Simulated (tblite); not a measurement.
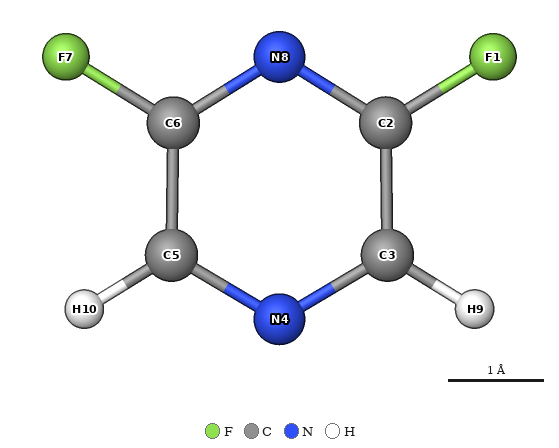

*The structure as given in the input (ball-and-stick view, seen on its broad side; atoms are numbered from 1 in the order of the input).*

Bond lengths as drawn: C–C 1.39 Å, C–F 1.33 Å, C–H 1.08 Å and C–N 1.32 Å.

**Run report: C4H2F2N2, molecular dynamics**

System: C4H2F2N2 (2,6-difluoropyrazine), SMILES Fc1cncc(F)n1.
Method: GFN2-xTB Langevin dynamics, gas phase (tblite 0.8.0).

### Output
```
t/fs     T/K   E - E0/eV
     0.0    390.9     0.0000
   525.0    291.9     0.3303
  1050.0    309.3     0.3100
  1575.0    352.8     0.3528
  2100.0    284.1     0.1610
  2625.0    223.0     0.3630
  3150.0    230.5     0.3653
  3675.0    280.7     0.2396
  4200.0    293.8     0.2326
  4725.0    477.0     0.3308
  5250.0    269.6     0.1122
  5775.0    252.6     0.1980
  6300.0    222.0     0.3715
  6825.0    158.1     0.2382
  7350.0    266.8     0.1280
  7875.0    274.1     0.2360
  8400.0    424.0     0.3546
  8925.0    369.3     0.2067
  9450.0    363.4     0.2562
  9975.0    392.4     0.3292
 10500.0    266.8     0.2805
 11025.0    394.4     0.2263
 11550.0    258.4     0.3558
 12075.0    341.4     0.3232
 12600.0    226.0     0.4651
```

### Trajectory as extended XYZ (Å, eV, eV/Å), 21 of the 25 frames kept, from step=0 to step=8400
```
10
Properties=species:S:1:pos:R:3:forces:R:3 step=0 time_fs=0.0 energy=-676.87798 temperature=390.9
F    -2.2422   -1.3611    0.1190    0.0010  -0.0010  -0.0030
C    -1.1128   -0.6651    0.0526    0.0000   0.0000   0.0010
C    -1.1342    0.7238   -0.0310   -0.0010   0.0020   0.0010
N     0.0014    1.3977   -0.0915    0.0010   0.0010   0.0000
C     1.1392    0.7251   -0.0724   -0.0010   0.0000  -0.0020
C     1.1219   -0.6641    0.0078    0.0000  -0.0030   0.0010
F     2.2533   -1.3599    0.0245    0.0020   0.0010   0.0010
N     0.0057   -1.3591    0.0710   -0.0010  -0.0020   0.0010
H    -2.0530    1.2894   -0.0490   -0.0010   0.0020   0.0010
H     2.0562    1.2919   -0.1211    0.0000   0.0000  -0.0010
10
Properties=species:S:1:pos:R:3:forces:R:3 step=350 time_fs=525.0 energy=-676.54771 temperature=291.9
F    -1.2588   -0.5996   -0.0590   -0.5380  -0.0170  -0.1950
C     0.0001   -0.2233   -0.1189    1.0290  -0.8260  -0.3350
C     0.4187    1.0482    0.1850    0.1370   0.5600   0.7400
N     1.7486    1.2271    0.3539   -0.8540   0.3910  -0.0370
C     2.5866    0.2457    0.1515   -1.5520  -1.0920  -0.4960
C     2.1313   -1.0271   -0.3270    0.7570   1.7230  -0.1710
F     3.0692   -1.9117   -0.7321   -1.1860   0.3020   0.3070
N     0.8532   -1.1936   -0.4866   -0.5880  -0.6680   0.2300
H    -0.3293    1.8580    0.4274    1.2610  -0.8000  -0.3930
H     3.5951    0.3926    0.3428    1.5350   0.4280   0.3500
10
Properties=species:S:1:pos:R:3:forces:R:3 step=700 time_fs=1050.0 energy=-676.56794 temperature=309.3
F    -0.8786    0.8538    0.9221    0.6240  -0.5130  -0.1690
C     0.3323    0.5400    0.3901   -2.0660   0.2790   0.0840
C     1.0902    1.5748   -0.1089   -0.0540   1.7810  -0.3500
N     2.3034    1.2821   -0.4877    0.6940   0.1990  -0.5040
C     2.7075    0.0250   -0.5100   -1.2320   0.4640   0.0010
C     1.8175   -0.9941   -0.2492   -0.3860  -0.2590   0.6810
F     2.1333   -2.2788   -0.3808   -0.0440   0.1620  -0.1570
N     0.6198   -0.7288    0.2520    0.2420   0.0550   0.2390
H     0.7954    2.6566   -0.3016    0.1190  -1.5580   0.7140
H     3.6457   -0.0822   -0.9089    2.1030  -0.6120  -0.5390
10
Properties=species:S:1:pos:R:3:forces:R:3 step=1400 time_fs=2100.0 energy=-676.71703 temperature=284.1
F     0.6018    1.8605    3.1825    0.3920  -0.0590   0.5290
C     0.9313    0.8889    2.3534   -1.0380  -0.0060  -1.6570
C     0.3151    0.8762    1.0870    0.3910  -0.3730  -0.1530
N     0.4939   -0.1360    0.2554    0.5840  -1.0090   0.3940
C     1.2949   -1.1588    0.6331   -0.5660   1.4080   0.2440
C     1.9718   -1.0334    1.8430   -0.2400  -0.9870  -1.2730
F     2.8571   -1.9665    2.1782    0.1300   0.0450   0.2880
N     1.7507   -0.0687    2.6668    0.6800   0.8370   2.1140
H    -0.2976    1.6732    0.7176   -0.2030   0.2440   0.0200
H     1.4175   -2.0347    0.0377   -0.1310  -0.1010  -0.5060
10
Properties=species:S:1:pos:R:3:forces:R:3 step=1750 time_fs=2625.0 energy=-676.51503 temperature=223.0
F     0.9324    1.7703    2.8592    0.2650   0.3700   0.3700
C     1.3719    0.7633    2.1245   -0.5850   0.0550   0.0230
C     0.4159    0.0810    1.3479   -1.1510  -0.2240   0.8870
N     0.8367   -0.7771    0.4821    2.4760  -0.5790  -0.7460
C     2.2042   -0.9954    0.4044   -2.7110  -0.5250  -1.3500
C     3.0557   -0.5039    1.3497   -0.0670   0.1550  -0.2490
F     4.3027   -0.9889    1.3893   -0.2840   0.6470   0.4090
N     2.6377    0.4646    2.1629    0.4760  -0.2800   0.2230
H    -0.6949    0.1020    1.5093    1.2400   0.4160  -0.1660
H     2.4374   -1.5748   -0.4904    0.3400  -0.0360   0.6000
10
Properties=species:S:1:pos:R:3:forces:R:3 step=2100 time_fs=3150.0 energy=-676.51267 temperature=230.5
F     2.8880    2.9812    1.6412   -0.4390  -0.1180  -0.4090
C     2.6080    1.7297    1.2640    0.1140  -0.2780   0.7940
C     1.6053    1.3275    0.4225   -0.6230  -0.6850  -1.0310
N     1.4506   -0.0162    0.1442   -1.5390   2.3500  -0.7480
C     2.1888   -0.9255    0.6528    2.2850   1.8520   2.3000
C     3.2150   -0.4078    1.5732   -0.9880  -1.4800  -0.7140
F     4.0224   -1.2733    2.1589    0.2470  -0.3250   0.2530
N     3.3616    0.8279    1.9067    0.1300   0.2470  -0.6290
H     0.8916    2.0248   -0.0888    0.8290  -0.8500   0.5280
H     1.9935   -1.9526    0.5249   -0.0180  -0.7120  -0.3430
10
Properties=species:S:1:pos:R:3:forces:R:3 step=2450 time_fs=3675.0 energy=-676.63836 temperature=280.7
F     2.7596    2.6712    0.8415   -0.2470   0.4150  -0.4240
C     2.3931    1.4096    0.9732    0.6270  -0.0480  -0.0410
C     1.4248    0.7881    0.2283   -0.9750  -0.0940  -1.5360
N     1.1289   -0.5160    0.3569    0.1550   0.7590   0.2650
C     1.7335   -1.1644    1.3396    0.0720  -0.0520   0.4040
C     2.6884   -0.4711    2.0957   -0.3130  -0.3700   0.3450
F     3.1437   -1.0485    3.2009    0.4820  -0.1610   0.0160
N     3.0867    0.7568    1.8648    0.0780  -0.6090   1.1110
H     0.9299    1.3852   -0.5637    0.0520  -0.7170   0.5400
H     1.4797   -2.2027    1.6421    0.0690   0.8770  -0.6800
10
Properties=species:S:1:pos:R:3:forces:R:3 step=2800 time_fs=4200.0 energy=-676.64537 temperature=293.8
F     2.7567    3.1707   -0.1184    0.0790   0.4440  -0.0240
C     2.1994    2.1191    0.4374   -0.4790  -0.9600   0.7400
C     1.5328    1.1592   -0.3471    0.3370  -0.3150   0.4650
N     1.2198   -0.0082    0.1991    0.5530   0.3960   0.3050
C     1.5171   -0.1914    1.4816   -1.8980  -2.2020   0.7750
C     1.8758    0.8437    2.3085    0.9630   1.2470  -0.9650
F     1.9561    0.7608    3.6235   -0.0780  -0.0850   0.0250
N     2.3018    1.9848    1.7551   -0.0950  -0.0260  -0.3370
H     1.3201    1.2748   -1.3945   -0.0460   0.1510  -0.0720
H     1.1959   -1.1887    1.9540    0.6660   1.3500  -0.9120
10
Properties=species:S:1:pos:R:3:forces:R:3 step=3500 time_fs=5250.0 energy=-676.76581 temperature=269.6
F     2.8657    1.5320    0.4561    0.0070   0.3080  -0.0580
C     1.6034    1.7964    0.7733   -0.3380  -0.1240  -0.3800
C     0.5669    1.5918   -0.1557    0.6610  -0.4260  -0.4580
N    -0.6757    1.5647    0.2633   -0.1550   0.3680   0.0640
C    -0.9298    1.8556    1.5308    0.4880  -0.4310  -0.3550
C     0.1098    2.1655    2.3888   -0.1800   0.4280   0.3870
F    -0.0918    2.4887    3.6652   -0.1960   0.0360  -0.0760
N     1.3611    2.1617    2.0133    0.6360  -0.4460  -0.2680
H     0.7271    1.3433   -1.2176    0.0650   0.2040   0.7010
H    -1.9261    1.7078    1.8306   -0.9860   0.0850   0.4440
10
Properties=species:S:1:pos:R:3:forces:R:3 step=3850 time_fs=5775.0 energy=-676.68001 temperature=252.6
F     3.0419    1.8589    2.3756   -0.4160   0.2920   0.2360
C     1.7138    1.7166    2.4615    0.2520  -0.2680   0.2900
C     1.0929    0.7696    1.6520   -1.2900   0.5910  -0.3800
N    -0.2385    0.7014    1.7145   -0.0950  -0.9230  -0.8580
C    -0.9664    1.3852    2.5646    0.6640   0.5120  -0.0200
C    -0.2641    2.2352    3.4034    0.3490   0.7120   1.3180
F    -0.9063    2.8950    4.3939    0.3050  -0.1670  -0.5630
N     1.0507    2.4196    3.3783   -0.2420  -0.6620  -0.7620
H     1.4872    0.2077    0.8017    0.3220   0.1760   0.7130
H    -2.0458    1.3629    2.5200    0.1500  -0.2640   0.0260
10
Properties=species:S:1:pos:R:3:forces:R:3 step=4200 time_fs=6300.0 energy=-676.50644 temperature=222.0
F     3.8082    1.0963    3.2228    0.4080  -0.0510  -0.3670
C     2.4914    1.0940    3.0823    1.0180  -2.1500  -0.9160
C     1.8417    0.0648    2.3213    2.3690   0.6590   0.6440
N     0.5775    0.0246    2.2396   -2.9360  -0.1900   0.1550
C    -0.1605    0.8644    2.9635    1.1330   1.2130  -0.0370
C     0.5518    1.8222    3.7015   -1.4320   0.9730   0.4120
F    -0.1120    2.7499    4.4297    0.0080  -0.4810  -0.2910
N     1.8664    1.9814    3.7600   -1.5140   0.1080   0.2680
H     2.2594   -0.7637    1.8000    1.1220  -0.0650  -0.2580
H    -1.2172    0.8627    2.7829   -0.1740  -0.0170   0.3890
10
Properties=species:S:1:pos:R:3:forces:R:3 step=4550 time_fs=6825.0 energy=-676.63977 temperature=158.1
F     3.3809    1.3241    3.1731   -0.7910  -0.3760  -0.4400
C     2.1209    1.0390    2.7730   -0.2620   1.5940   1.9430
C     1.8425    0.1580    1.7679    1.2160  -0.4920  -1.3790
N     0.6449   -0.0697    1.2762   -0.7100   0.2080   1.3110
C    -0.3508    0.4755    1.9840   -0.3040  -0.1770  -0.1160
C    -0.0844    1.3313    3.0497    1.8960   0.4650   0.4540
F    -0.9909    1.9196    3.7884   -1.0490   0.0350   0.0430
N     1.1582    1.6856    3.4473   -0.2710  -1.3610  -1.4330
H     2.6904   -0.3081    1.2843   -0.0590  -0.1710  -0.2400
H    -1.3738    0.1812    1.7467    0.3340   0.2750  -0.1430
10
Properties=species:S:1:pos:R:3:forces:R:3 step=4900 time_fs=7350.0 energy=-676.75001 temperature=266.8
F     2.5242    3.0338    1.3777    0.3270   0.4830   0.0700
C     1.6734    2.0478    1.5075   -0.9110  -0.6930   0.0650
C     2.0037    0.7488    1.1325    1.9160   0.1860  -0.1830
N     1.1484   -0.2268    1.1266   -0.8960  -0.6280  -0.0210
C    -0.0762    0.0382    1.5227   -1.3900   0.6450   0.1360
C    -0.4068    1.3177    1.9903    0.4290   0.3600   0.2200
F    -1.6015    1.6220    2.5244    0.4870  -0.3440  -0.3660
N     0.4665    2.3143    1.9750   -0.0760   0.0030  -0.0540
H     3.0192    0.4525    0.8458   -0.2880   0.3620   0.0360
H    -0.8973   -0.6587    1.4088    0.4030  -0.3740   0.0980
10
Properties=species:S:1:pos:R:3:forces:R:3 step=5600 time_fs=8400.0 energy=-676.52338 temperature=424.0
F     3.0486    3.1492    0.2984    0.5580   0.6090  -0.5720
C     2.5257    2.1181    0.9160    1.2700   0.0060   0.9410
C     3.0593    1.6979    2.1448   -1.1440  -0.2160  -0.9260
N     2.3994    0.7767    2.8119    1.4980   0.0450   1.2940
C     1.2970    0.2521    2.3837   -0.0120   1.1290  -2.9420
C     0.8636    0.6504    1.0728    0.6320   0.5400   1.5280
F    -0.3385    0.2868    0.7108   -0.5220  -0.4460  -0.8820
N     1.5070    1.5725    0.3402   -1.9960  -1.3110   0.6550
H     3.9573    2.0412    2.5699    0.7340   0.5480   0.3320
H     0.8995   -0.4861    2.9987   -1.0180  -0.9050   0.5720
10
Properties=species:S:1:pos:R:3:forces:R:3 step=5950 time_fs=8925.0 energy=-676.67133 temperature=369.3
F     2.6364    3.0869    0.9395   -0.4960  -0.2100   0.1340
C     1.7573    2.4176    1.6909   -0.1590  -0.0540   0.8180
C     2.1182    2.0756    3.0257   -0.1010   0.8880  -1.0910
N     1.2966    1.4255    3.8188   -0.6340   0.0690  -0.2750
C     0.1051    1.0757    3.3294    1.1700   0.7200  -1.2670
C    -0.1946    1.4163    1.9814    0.2810  -0.6680   1.2810
F    -1.2544    0.9319    1.3973   -1.3530  -0.3250  -0.1640
N     0.5663    2.1036    1.1745    1.8660   0.3260   0.4070
H     3.0284    2.4821    3.4450    0.1110  -0.3650  -0.0470
H    -0.5055    0.5324    3.9979   -0.6860  -0.3810   0.2040
10
Properties=species:S:1:pos:R:3:forces:R:3 step=6300 time_fs=9450.0 energy=-676.62176 temperature=363.4
F     2.9455    2.3177    1.4793    0.3730   0.0390  -0.1190
C     1.7490    2.2374    2.0087   -1.5490   0.0730   0.0640
C     1.4716    2.7086    3.3113    2.0730  -0.7930  -1.2520
N     0.3531    2.5549    3.9024   -2.5890  -0.8010  -0.0950
C    -0.6508    1.9884    3.1921    1.7000   0.8300  -0.5320
C    -0.4141    1.6429    1.8524    0.7160   0.4450   1.0370
F    -1.3874    1.1716    1.1247   -0.6890  -0.4050  -0.6150
N     0.7742    1.7457    1.2550   -0.0320   0.1210   0.6870
H     2.2745    2.9813    3.9254    1.0770   0.8470   0.6380
H    -1.5538    1.9433    3.7224   -1.0800  -0.3560   0.1870
10
Properties=species:S:1:pos:R:3:forces:R:3 step=6650 time_fs=9975.0 energy=-676.54877 temperature=392.4
F     0.9465    3.0534    0.0238    1.8500   1.1650  -2.6700
C     0.2404    2.8542    1.0496   -1.2090  -2.0260   1.5250
C     0.4746    3.4122    2.2614   -0.3530   1.1000   2.1850
N    -0.2890    3.0935    3.3312    0.7380  -0.2190  -0.9520
C    -1.1597    2.0961    3.2223    0.5180   0.4730  -0.2240
C    -1.2829    1.4234    1.9958    0.7740   1.6040  -0.5530
F    -2.1510    0.4501    1.8417   -0.0110  -0.3690  -0.1840
N    -0.5859    1.8436    0.9218   -1.9030  -1.4970   0.9680
H     1.2460    4.1658    2.3894   -0.2510  -0.0120   0.1810
H    -1.6864    1.8827    4.1425   -0.1540  -0.2190  -0.2760
10
Properties=species:S:1:pos:R:3:forces:R:3 step=7000 time_fs=10500.0 energy=-676.59753 temperature=266.8
F    -0.6762    3.1628   -1.1702    0.2740  -0.4390   1.1060
C    -0.3307    2.7185    0.0591   -0.0460  -0.2640   0.8880
C     0.9387    2.8896    0.6185    0.0940  -0.1210   0.6120
N     1.1806    2.5677    1.9112   -0.7830  -0.4140  -1.4680
C     0.2595    1.9037    2.5926    0.3570   0.1260   0.4220
C    -0.9792    1.6263    1.9715    0.2570   0.3790   0.5810
F    -2.0155    0.9741    2.5069    0.5870  -0.0740   0.4360
N    -1.2652    2.1118    0.8050    0.2030   0.5760  -1.8920
H     1.8043    3.2427    0.0817   -0.1180   0.2860  -0.0890
H     0.6266    1.6618    3.6071   -0.8230  -0.0540  -0.5960
10
Properties=species:S:1:pos:R:3:forces:R:3 step=7700 time_fs=11550.0 energy=-676.52217 temperature=258.4
F     1.0816    3.1322   -2.4263   -0.1880  -0.1150  -0.8760
C     1.1457    3.4212   -1.1565    0.2070  -0.4890   1.0090
C     2.0658    4.3303   -0.6865    1.1860   1.1930   1.1150
N     2.1948    4.6693    0.6133   -0.1690  -0.0550  -2.6500
C     1.3342    4.1242    1.4205   -0.1030   0.4420   1.4710
C     0.5180    3.1173    0.9867   -1.4400  -1.9440  -2.0970
F    -0.2915    2.3718    1.7471    0.3600   0.5100   0.3490
N     0.4261    2.7086   -0.3205    0.1370   1.0370   1.9240
H     2.7498    4.8533   -1.3133    0.3220   0.1120  -0.5820
H     1.3669    4.6149    2.3860   -0.3120  -0.6920   0.3370
10
Properties=species:S:1:pos:R:3:forces:R:3 step=8050 time_fs=12075.0 energy=-676.55479 temperature=341.4
F     1.1141    3.5714   -1.5656   -0.3770  -0.3050  -0.6230
C     1.1388    3.9817   -0.3279    1.5260   1.2620   1.9020
C     2.3190    4.6010    0.1670   -0.1010   0.8640  -0.2410
N     2.3807    5.1288    1.4120   -0.3520  -1.0890  -1.8520
C     1.3406    4.8940    2.1420   -2.2540  -0.4570   2.2340
C     0.1434    4.1936    1.7196    2.4380   0.7260  -0.8570
F    -0.8404    3.8783    2.5451    0.1970   0.2700  -0.3190
N     0.0854    3.8199    0.4510   -0.6890  -0.6470   0.1450
H     3.1723    4.8776   -0.4649   -0.4160  -0.5340   0.1620
H     1.3679    5.2474    3.1876    0.0290  -0.0900  -0.5500
10
Properties=species:S:1:pos:R:3:forces:R:3 step=8400 time_fs=12600.0 energy=-676.41290 temperature=226.0
F     1.6080    3.3779   -0.8815    0.7480   0.3290   0.0350
C     1.1866    4.0978    0.1671    0.9560   0.3210  -0.5250
C     1.9284    5.1595    0.7362   -2.2030   0.0330   1.9050
N     1.2592    5.8322    1.7768    1.9650  -1.5500  -1.8000
C     0.1027    5.3855    2.1952   -0.5950   1.1710   1.2860
C    -0.5517    4.3375    1.5482    0.5090  -0.0890  -1.1350
F    -1.7837    3.9845    1.7955   -0.8040  -0.1640   0.7040
N    -0.0202    3.7143    0.5000   -0.2430   0.9570   1.3240
H     2.9784    5.4098    0.5602   -0.8220   0.0350  -0.1640
H    -0.3186    5.9562    3.1102    0.4890  -1.0430  -1.6310
```

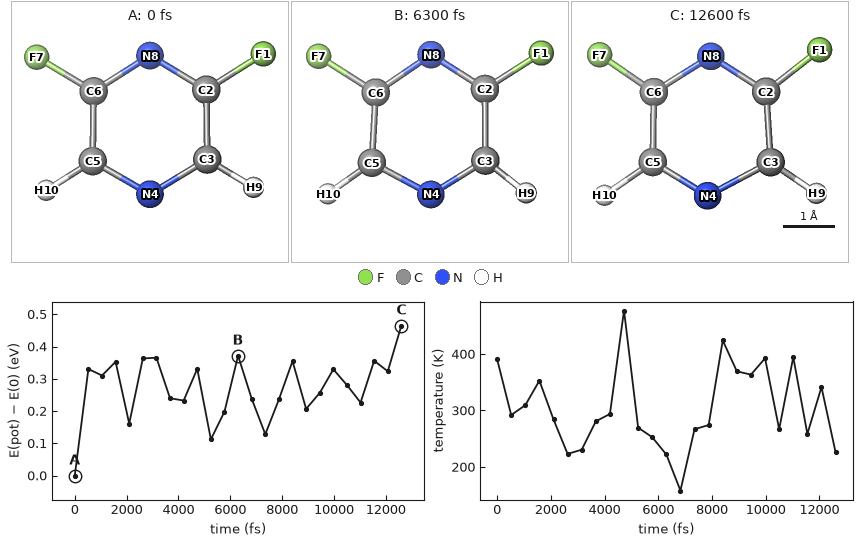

*Frames of the molecular dynamics (ball-and-stick, seen on its broad side) above the curves, on which the letters mark them.*

The trajectory kept here has 25 frames over 12600 fs. The temperature starts at 391 K, ranges from 158 to 477 K and averages 304 K over the second half. The potential energy ends 0.465 eV above its first value. After an unweighted best fit of the last frame on the first, the root-mean-square displacement is 0.09 Å.

The run was set up as follows.

### The input
```
{"job": {"dt": 1.5, "steps": 8000, "equilibration": 400, "friction": 0.005, "h_mass": 4.0, "temperature": 300, "xc": "GFN2-xTB", "basis": "xTB", "kind": "md"}, "charge": 0, "multiplicity": 1}
F     -2.242224    -1.361064     0.119032
C     -1.112768    -0.665132     0.052595
C     -1.134212     0.723783    -0.031043
N      0.001373     1.397694    -0.091530
C      1.139215     0.725081    -0.072354
C      1.121940    -0.664102     0.007789
F      2.253290    -1.359867     0.024493
N      0.005709    -1.359060     0.071021
H     -2.052957     1.289409    -0.048971
H      2.056164     1.291875    -0.121142
```

The first line tells a small driver script what to run in tblite; the rest is the geometry in Å.

Command:
```bash
OMP_NUM_THREADS=1 python <driver script> task.json out
```

### Summary

```tsv
quantity	value
outcome	finished
mean temperature over the second half	304 K
trajectory	25 frames kept, 12600 fs
hardware	1 CPU thread, shared host
wall time	39 s
peak memory	0.36 GiB
```

Hardware: one thread of Arm Neoverse V1. The machine was shared with other jobs.
